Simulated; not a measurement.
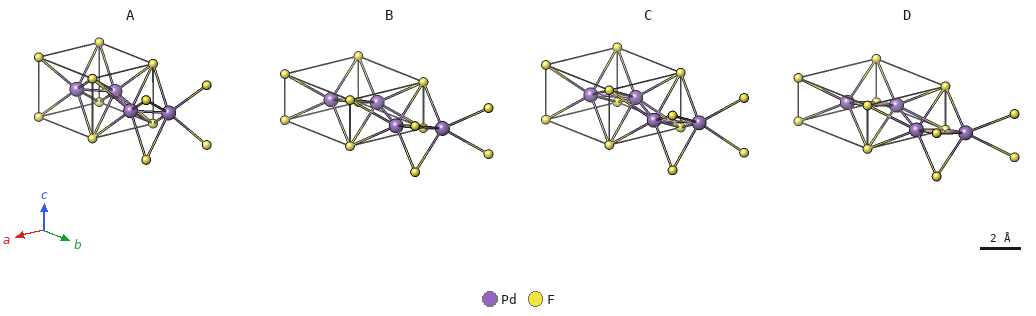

4 geometries from one relaxation of a crystal of Pd2F (built on the AlB2 type) (coarse preliminary run), in shuffled order. Style: ball-and-stick. Shown: the cell of the calculation, repeated 1 × 2 × 1 with one cell outlined, from a free direction.

Case: AlB2 type (P6/mmm, No. 191).

The calculation used DFT PBE, scalar-relativistic, plane waves, PAW. Set-up: plane-wave cutoff 420 eV; k-point mesh 6 × 6 × 6; occupations gaussian; smearing width 0.1 eV; no spin polarisation; cell and atoms relaxed; force threshold 0.04 eV/Å; at most 70 steps.

Question: Put them in the order of the run, from the start to the converged end.

Answer: A, C, B, D. They are steps 0, 4, 7, 16, at +3250 meV per atom, +546 meV per atom, +307 meV per atom relative to the last. The energy falls by 3250 meV per atom in 13 accepted moves (16 points after the start). All forces vanish by symmetry, so only the cell relaxes. The pressure goes from 149.07 to 0.03 GPa. At 3 points the geometry stayed and the basis and grid were re-selected for the new cell (energy shift of 188 meV per atom at most each time). No atom moves by more than 0.005 Å relative to the cell. The volume changes by +20.3 %, with a = b 3.397 → 4.375 Å (+28.8 %), c 3.668 → 2.662 Å (−27.4 %). Some distances before and after: Pd–Pd 3.668 → 2.662 Å, Pd–Pd 1.962 → 2.526 Å, F–Pd 2.685 → 2.855 Å. The space group stays P6/mmm (No. 191).

Timing: the PBE cell relaxation behind this (3 atoms in its input) took 31 s of wall time on one thread of Arm Neoverse V1, with a peak memory of 0.31 GiB. Launch command: `dft run input.yaml --threads 1 --pin off --max-ram 2560MiB --backend cpu --events-out ev --progress --plain --runs-dir out`. The host was shared, and the program was a development build.
